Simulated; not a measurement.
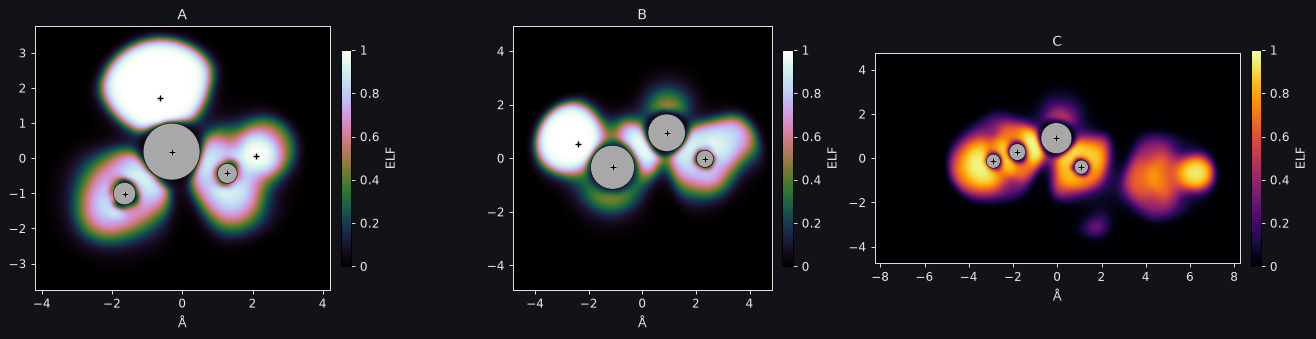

The electron localisation function of 3 systems, each on a plane through atoms (crosses mark nuclei in the plane; grey discs cover the cores).

Theory: isolated molecule in a Gaussian basis; Kohn-Sham density functional theory, functional PBE0.

System 1: C3H6N2Si2, the plane of atoms C3, Si7 and N4. Geometry: B3LYP-D3(BJ)/def2-SVP.

```xyz
13

C    -3.4129    2.8691    1.6712
C    -3.1630    1.7327    1.3124
C     0.3379   -2.4980   -0.6067
N    -1.2303   -0.0358   -0.0475
N     0.4072   -3.4702   -1.2382
Si   -2.7827    0.0230    0.7554
Si    0.1904   -0.9175    0.3891
H    -3.6342    3.8715    1.9912
H    -3.8779   -0.4083   -0.1542
H    -2.6887   -0.8806    1.9305
H    -1.1685    0.4934   -0.9166
H     1.4247   -0.1488    0.0904
H     0.1058   -1.3237    1.8116
```

System 2: GeH9NSi2, the plane of atoms Si3, Ge1 and H9. Geometry: PBE0-D3(BJ)/def2-SVP.

```xyz
13

Ge    0.9594   -0.8041   -0.9845
N    -1.3949    0.8832    0.9222
Si   -0.0028    1.1905   -0.0703
Si    1.3630   -2.3078    0.8206
H    -2.2420    0.5442    0.4783
H    -1.2598    0.4183    1.8140
H     1.0342    1.8479    0.7821
H    -0.4080    2.1099   -1.1767
H     2.2738   -0.5595   -1.7563
H    -0.0321   -1.4813   -1.9576
H     2.3942   -1.7347    1.7410
H     0.0962   -2.4801    1.6016
H     1.8222   -3.6555    0.3645
```

System 3: AlH3NO (doublet), the plane of atoms N2, Al1 and O3. Geometry: PBE0-D3(BJ)/pcseg-1.

| atom | x (Å) | y (Å) | z (Å) |
| --- | --- | --- | --- |
| Al | -2.0722 | 0.2037 | -1.8660 |
| N | -1.5478 | -0.5339 | -3.4174 |
| O | -3.1909 | 1.4895 | -1.9630 |
| H | -0.8279 | -0.3495 | -4.1138 |
| H | -1.6194 | -0.4585 | -0.5041 |
| H | -3.6717 | 1.8776 | -1.2288 |

Which map belongs to which system?

Panel A is system 3, AlH3NO: the plane holds Al, N, O and H. Al–O (1.71 Å): the ELF peaks at about 0.85 in the valence shell of O, 0.6 Å from its nucleus, and is about 0.50 at the midpoint. Panel B is system 2, GeH9NSi2: the plane holds Ge, N, Si and H. Si–N (1.74 Å): the ELF peaks at about 0.90 between the atoms, as expected for a shared but strongly polarised pair. Panel C is system 1, C3H6N2Si2: the plane holds C, N and Si. C–N (1.16 Å): the ELF peaks at about 0.85 between the atoms; a multiple bond.

Cost: 3 timed runs behind this (inputs of 6 to 13 atoms) took 5.7 to 29 s of wall time each, on 1 to 2 threads of Intel Xeon 6975P-C (Granite Rapids) or Intel Xeon at 2.5 GHz (Skylake/Cascade Lake). Launch command of the longest: `dft run input.yaml --threads 2 --pin off --max-ram 5220MiB --events-out events.jsonl --progress --plain --runs-dir runs`. The hosts were shared, so the times are rough. The program was a development build.
